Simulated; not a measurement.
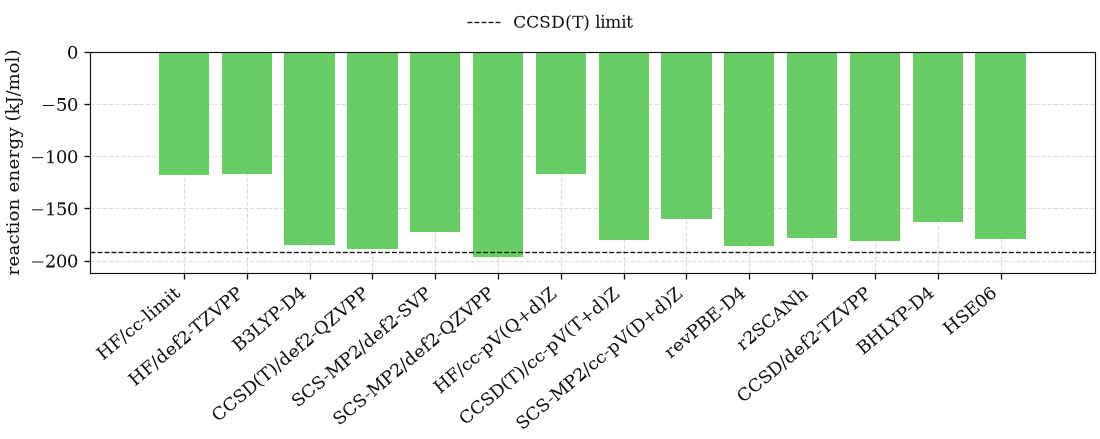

Electronic reaction energy of H₂S (S) + F ([F]) [doublet] → HS ([SH]) [doublet] + HF (F) (SMILES in brackets) at several levels (functionals in def2-TZVPP unless a basis is named), isolated molecules at PBE0-D4 triple-zeta geometries, minima by their frequencies, no zero-point or thermal terms. The line is frozen-core CCSD(T) at the basis limit (scheme: direct). No dispersion term is added to r2SCANh and HSE06. The distance of CCSD(T)/def2-QZVPP, SCS-MP2/def2-SVP, SCS-MP2/def2-QZVPP, CCSD(T)/cc-pV(T+d)Z, SCS-MP2/cc-pV(D+d)Z and CCSD/def2-TZVPP to the limit includes basis error. The limit lies 7.6 kJ/mol from CCSD(T)/def2-TZVPP, so the line itself is uncertain by a part of that.

> Which level comes closest to the line (CCSD(T) limit), and which misses most?

Closest CCSD(T)/def2-QZVPP (−188.7 kJ/mol), against −191.5 kJ/mol; farthest HF/def2-TZVPP (−116.8 kJ/mol).

> What do zero-point energy and temperature add?

Zero-point change 1.1 kJ/mol; at 298.15 K and 1 bar the CCSD(T) limit plus thermal terms gives an enthalpy of reaction of −189.2 and a free energy of −190.8 kJ/mol (harmonic PBE0-D4 modes, ideal gas).
